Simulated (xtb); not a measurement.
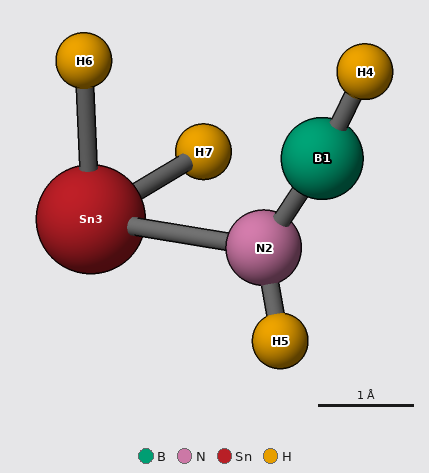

Fig. 1: The structure (ball-and-stick view, seen at a tilt; atoms are numbered from 1 in the order of the input). Sticks mark near contacts. Bond lengths as drawn: B–H 1.13 Å, B–N 1.28 Å, H–N 1.00 Å, H–Sn 1.79 to 1.80 Å and N–Sn 2.34 Å.

# Frequency calculation, with input and output: SnBNH₄

SnBNH₄, computed with GFN0-xTB (xtb 6.7.1).

The geometry was optimised with GFN0-xTB.

### Output
```
* xtb version 6.7.1
   ID    Z sym.   atoms
    1    5 B      1
    2    7 N      2
    3   50 Sn     3
    4    1 H      4-7

           -------------------------------------------------
          |                Calculation Setup                |
           -------------------------------------------------

          program call               : xtb input.xyz --hess --gfn0
          coordinate file            : input.xyz
          omp threads                :                     1

########################################################################
[WARNING] Please study the warnings concerning your input carefully
-1- prog_main_parseArguments: The use of '--gfn0' is discouraged, please use '--gfn 0' next time
########################################################################

           -------------------------------------------------
          |                 G F N 0 - x T B                 |
           -------------------------------------------------

      * Hamiltonian:
        H0-scaling (s, p, d)           2.000000    2.486800    2.270000
        zeta-weighting                 1.000000
      * Dispersion:
        s8                             2.850000
        a1                             0.800000
        a2                             4.600000
        s9                             0.000000
      * Repulsion:
        kExp                           1.500000
        rExp                           1.000000
      * Coulomb:
        alpha                          0.000000
        third order                    atomic
        anisotropic                    false
      * Polar bond correction:
        rad-shift                      0.053700
        strength                      -0.012900
        en-exp                         3.484700
        en-scale                       0.509700

          ...................................................
          :                      SETUP                      :
          :.................................................:
          :  # basis functions                  26          :
          :  # atomic orbitals                  25          :
          :  # shells                           15          :
          :  # electrons                        16          :
          :  electronic temp.          300.0000000     K    :
          :  accuracy                    1.0000000          :
          :  -> integral cutoff          0.2500000E+02      :
          :  -> integral neglect         0.1000000E-07      :
          ...................................................
  Checking positiv definite overlap ...  done.

         #    Occupation            Energy/Eh            Energy/eV
      -------------------------------------------------------------
         1        2.0000           -0.7866125             -21.4048
         2        2.0000           -0.6861259             -18.6704
         3        2.0000           -0.5677988             -15.4506
         4        2.0000           -0.5279791             -14.3670
         5        2.0000           -0.4992017             -13.5840
         6        2.0000           -0.4944506             -13.4547
         7        2.0000           -0.4689263             -12.7601
         8        2.0000           -0.4577722             -12.4566 (HOMO)
         9                         -0.2604366              -7.0868 (LUMO)
        10                         -0.2176294              -5.9220
        11                         -0.2132745              -5.8035
        12                         -0.1950260              -5.3069
        13                         -0.1544351              -4.2024
       ...                                ...                  ...
        25                          0.8961667              24.3859
      -------------------------------------------------------------
                  HL-Gap            0.1973356 Eh            5.3698 eV
             Fermi-level            0.0000000 Eh            0.0000 eV

 EHT (total)                   0 d,  0 h,  0 min,  0.001 sec
 EHT setup                      ...        0 min,  0.000 sec (  2.544%)
 Coordination number            ...        0 min,  0.000 sec (  1.425%)
 EEQ model density              ...        0 min,  0.000 sec (  1.456%)
 D4 Dispersion                  ...        0 min,  0.000 sec (  6.585%)
 Integral evaluation            ...        0 min,  0.000 sec ( 23.345%)
 Cholesky factorization         ...        0 min,  0.000 sec (  2.235%)
 Zeroth order Hamiltonian       ...        0 min,  0.000 sec ( 16.024%)
 Gradient calculation           ...        0 min,  0.000 sec ( 39.229%)

         :::::::::::::::::::::::::::::::::::::::::::::::::::::
         ::                     SUMMARY                     ::
         :::::::::::::::::::::::::::::::::::::::::::::::::::::
         :: total energy              -8.955223950111 Eh    ::
         :: gradient norm              0.000486548082 Eh/a0 ::
         :: HOMO-LUMO gap              5.369773900812 eV    ::
         ::.................................................::
         :: H0 energy                 -8.977734221278 Eh    ::
         :: repulsion energy           0.100357842680 Eh    ::
         :: electrostat energy        -0.071530656572 Eh    ::
         :: -> Gsolv                   0.000000000000 Eh    ::
         ::    -> Gsasa                0.000000000000 Eh    ::
         ::    -> Gshift               0.000000000000 Eh    ::
         :: dispersion energy         -0.001395907050 Eh    ::
         :: short-range corr.         -0.004921007891 Eh    ::
         :: add. restraining           0.000000000000 Eh    ::
         :: total charge              -0.000000000000 e     ::
         :::::::::::::::::::::::::::::::::::::::::::::::::::::

           -------------------------------------------------
          |                Numerical Hessian                |
           -------------------------------------------------
step length          :   0.00500
SCC accuracy         :   0.30000
Hessian scale factor :   1.00000
frozen atoms in %    :   0.00000    0
RMS gradient         :   0.00049
estimated CPU  time      0.00 min

writing file <hessian>, containing the non-mass-weighted Hessian matrix in atomic units (Eₕ/Bohr²).

 projected vibrational frequencies (cm⁻¹)
eigval :       -0.00    -0.00    -0.00     0.00     0.00     0.00
eigval :       41.78   171.87   189.78   385.75   516.39   520.10
eigval :      619.03   647.63   846.14   927.35  1366.95  1529.73
eigval :     1566.89  2901.32  3542.10
           -------------------------------------------------
          |                Property Printout                |
           -------------------------------------------------

    * Orbital Energies and Occupations

         #    Occupation            Energy/Eh            Energy/eV
      -------------------------------------------------------------
         1        2.0000           -0.7866125             -21.4048
         2        2.0000           -0.6861259             -18.6704
         3        2.0000           -0.5677988             -15.4506
         4        2.0000           -0.5279791             -14.3670
         5        2.0000           -0.4992017             -13.5840
         6        2.0000           -0.4944506             -13.4547
         7        2.0000           -0.4689263             -12.7601
         8        2.0000           -0.4577722             -12.4566 (HOMO)
         9                         -0.2604366              -7.0868 (LUMO)
        10                         -0.2176294              -5.9220
        11                         -0.2132745              -5.8035
        12                         -0.1950260              -5.3069
        13                         -0.1544351              -4.2024
        14                         -0.1023030              -2.7838
        15                         -0.1018162              -2.7706
Molecule has no symmetry elements
It seems to be the C1 point group
        16                         -0.0865699              -2.3557
        17                         -0.0758759              -2.0647
        18                         -0.0549008              -1.4939
        19                         -0.0046284              -0.1259
       ...                                ...                  ...
        25                          0.8961667              24.3859
      -------------------------------------------------------------
                  HL-Gap            0.1973356 Eh            5.3698 eV
             Fermi-level            0.0000000 Eh            0.0000 eV

     #   Z          covCN         q      C6AA      α(0)
     1   5          1.806     0.198    48.160    13.750
     2   7          2.430    -0.918    47.068    10.265
     3  50          2.528     0.432   385.697    39.022
     4   1          0.949     0.024     2.676     2.557
     5   1          0.861     0.351     0.580     1.193
     6   1          0.893    -0.043     3.939     3.106
     7   1          0.890    -0.043     3.941     3.107

 Mol. C6AA /au·bohr⁶  :       1566.108445
 Mol. C8AA /au·bohr⁸  :     100435.525659
 Mol. α(0) /au        :         73.000115

Wiberg/Mayer (AO) data.
largest (>0.10) Wiberg bond orders for each atom

 ---------------------------------------------------------------------------
     #   Z sym  total        # sym  WBO       # sym  WBO       # sym  WBO
 ---------------------------------------------------------------------------
     1   5      2.682 --     2      1.640     4      0.946
     2   7      3.173 --     1      1.640     5      0.927     3      0.594
     3  50      2.541 --     7      0.935     6      0.935     2      0.594
     4   1      0.957 --     1      0.946
     5   1      0.963 --     2      0.927
     6   1      0.948 --     3      0.935
     7   1      0.949 --     3      0.935
 ---------------------------------------------------------------------------

Topologies differ in total number of bonds
Writing topology from bond orders to xtbtopo.mol

 dipole moment from electron density (au)
     X       Y       Z
  -2.1742  -0.6075  -1.9970  total (Debye):    7.661

           -------------------------------------------------
          |               Frequency Printout                |
           -------------------------------------------------
 projected vibrational frequencies (cm⁻¹)
eigval :       -0.00    -0.00    -0.00     0.00     0.00     0.00
eigval :       41.78   171.87   189.78   385.75   516.39   520.10
eigval :      619.03   647.63   846.14   927.35  1366.95  1529.73
eigval :     1566.89  2901.32  3542.10
 reduced masses (amu)
    1:      1.57    2:     24.27    3:     21.70    4:     22.08    5:      5.23    6:      4.48
    7:      1.29    8:      4.44    9:      4.03   10:      1.39   11:      1.06   12:      1.06
   13:      1.38   14:      1.24   15:      1.14   16:      1.02   17:      5.17   18:      1.02
   19:      1.02   20:      1.11   21:      1.08
 IR intensities (km·mol⁻¹)
    1:      0.28    2:      0.40    3:      0.56    4:      0.06    5:      0.98    6:      1.83
    7:      2.16    8:      6.59    9:      2.92   10:    153.77   11:      1.80   12:      5.76
   13:      1.45   14:      2.76   15:     44.41   16:      1.06   17:      1.65   18:      3.16
   19:      3.00   20:      0.10   21:      5.24
 Raman intensities (Ä⁴*amu⁻¹)
    1:      0.00    2:      0.00    3:      0.00    4:      0.00    5:      0.00    6:      0.00
    7:      0.00    8:      0.00    9:      0.00   10:      0.00   11:      0.00   12:      0.00
   13:      0.00   14:      0.00   15:      0.00   16:      0.00   17:      0.00   18:      0.00
   19:      0.00   20:      0.00   21:      0.00
 output can be read by thermo (or use thermo option).
 writing <g98.out> molden fake output.
 recommended (thermochemical) frequency scaling factor: 1.0
           -------------------------------------------------
          |             Thermodynamic Functions             |
           -------------------------------------------------

c1  symmetry found (for desy threshold:  0.10E+00) used in thermo

          ...................................................
          :                      SETUP                      :
          :.................................................:
          :  # frequencies                          15      :
          :  # imaginary freq.                       0      :
          :  linear?                             false      :
          :  only rotor calc.                    false      :
          :  symmetry                               c1      :
          :  rotational number                       1      :
          :  scaling factor                  1.0000000      :
          :  rotor cutoff                   50.0000000 cm⁻¹ :
          :  imag. cutoff                  -20.0000000 cm⁻¹ :
          :.................................................:

    mode    ω/cm⁻¹     T·S(HO)/kcal·mol⁻¹    T·S(FR)/kcal·mol⁻¹   T·S(vib)
   ------------------------------------------------------------------------
       1     41.78    -1.54226 ( 32.78%)    -1.10878 ( 67.22%)    -1.25086
       2    171.87    -0.72001 ( 99.29%)    -0.69054 (  0.71%)    -0.71980
       3    189.78    -0.66486 ( 99.52%)    -0.66119 (  0.48%)    -0.66484
   ------------------------------------------------------------------------

   temp. (K)  partition function   enthalpy   heat capacity  entropy
                                   cal/mol     cal/K/mol   cal/K/mol   J/K/mol
 298.15  VIB   25.9                 2006.378     12.169     12.215
         ROT  0.524E+05              888.727      2.981     24.575
         INT  0.136E+07             2895.106     15.149     36.791
         TR   0.548E+26             1481.212      4.968     40.878
         TOT                        4376.3183    20.1174    77.6682   324.9638

       T/K    H(0)-H(T)+PV         H(T)/Eh          T*S/Eh         G(T)/Eh
   ------------------------------------------------------------------------
    298.15    0.697411E-02    0.429072E-01    0.369027E-01    0.600452E-02
   ------------------------------------------------------------------------

         :::::::::::::::::::::::::::::::::::::::::::::::::::::
         ::                  THERMODYNAMIC                  ::
         :::::::::::::::::::::::::::::::::::::::::::::::::::::
         :: total free energy          -8.949219430778 Eh   ::
         ::.................................................::
         :: total energy               -8.955223950111 Eh   ::
         :: zero point energy           0.035933091788 Eh   ::
         :: G(RRHO) w/o ZPVE           -0.029928572455 Eh   ::
         :: G(RRHO) contrib.            0.006004519333 Eh   ::
         :::::::::::::::::::::::::::::::::::::::::::::::::::::

           -------------------------------------------------
          | TOTAL ENERGY               -8.955223950111 Eh   |
          | TOTAL ENTHALPY             -8.912316751258 Eh   |
          | TOTAL FREE ENERGY          -8.949219430778 Eh   |
          | GRADIENT NORM               0.000486548082 Eh/α |
          | HOMO-LUMO GAP               5.369773900812 eV   |
           -------------------------------------------------

------------------------------------------------------------------------
------------------------------------------------------------------------
 total:
 *  cpu-time:     0 d,  0 h,  0 min,  0.035 sec
 * ratio c/w:     1.000 speedup
 SCF:
 *  cpu-time:     0 d,  0 h,  0 min,  0.001 sec
 * ratio c/w:     0.998 speedup
 analytical hessian:
 *  cpu-time:     0 d,  0 h,  0 min,  0.028 sec
 * ratio c/w:     1.000 speedup
```

### Standard error
```
normal termination of xtb
```

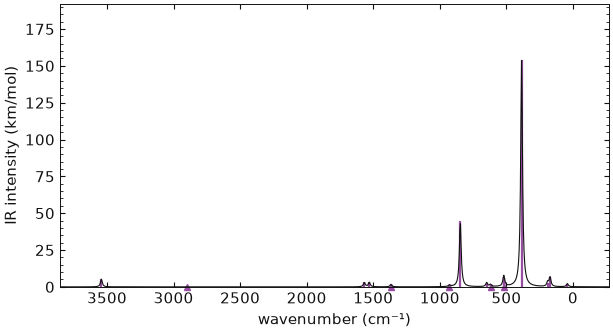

Fig. 2: Harmonic infrared spectrum, unscaled: sticks (degenerate modes added up, dark ones marked on the axis) with a Lorentzian envelope of 16 cm⁻¹ full width, scaled to the tallest stick. 15 modes from 42 to 3542 cm⁻¹, none imaginary. The strongest line is at 386 cm⁻¹ (154 km/mol). All modes, in cm⁻¹ (km/mol): 42 (2.2), 172 (6.6), 190 (2.9), 386 (154), 516 (1.8), 520 (5.8), 619 (1.4), 648 (2.8), 846 (44), 927 (1.1), 1367 (1.6), 1530 (3.2), 1567 (3.0), 2901 (0.1), 3542 (5.2).

This output came from the following input.

### The input (input.xyz)
```
7

B     -1.20101    -0.66834    -0.46298
N     -0.24487     0.07437    -0.88664
Sn     1.30734     1.18062     0.46876
H     -1.99282    -1.29023     0.04051
H     -0.02317     0.31192    -1.82980
H      0.22095     0.77028     1.83271
H      1.99487    -0.44652     0.79184
```

### File .CHRG
```
0
```

### File .UHF
```
0
```

Launch command:
```bash
xtb input.xyz --hess --gfn0 > out.txt 2> xtb.err
```

### Key numbers

| quantity | value |
| --- | --- |
| outcome | converged |
| electrons treated | 16 |
| total energy | −8.955224 hartree |
| dispersion energy | −0.001396 hartree |
| basis functions | 26 |
| HOMO | −12.46 eV |
| LUMO | −7.09 eV |
| zero-point energy | 0.035933 hartree |
| dipole moment | 7.66 D |
| wavenumbers, lowest and highest | 42 and 3542 cm⁻¹ |
| hardware | 1 thread of Arm Neoverse V2, 24 GiB of memory available, shared host |
| peak memory | 0.072 GiB |
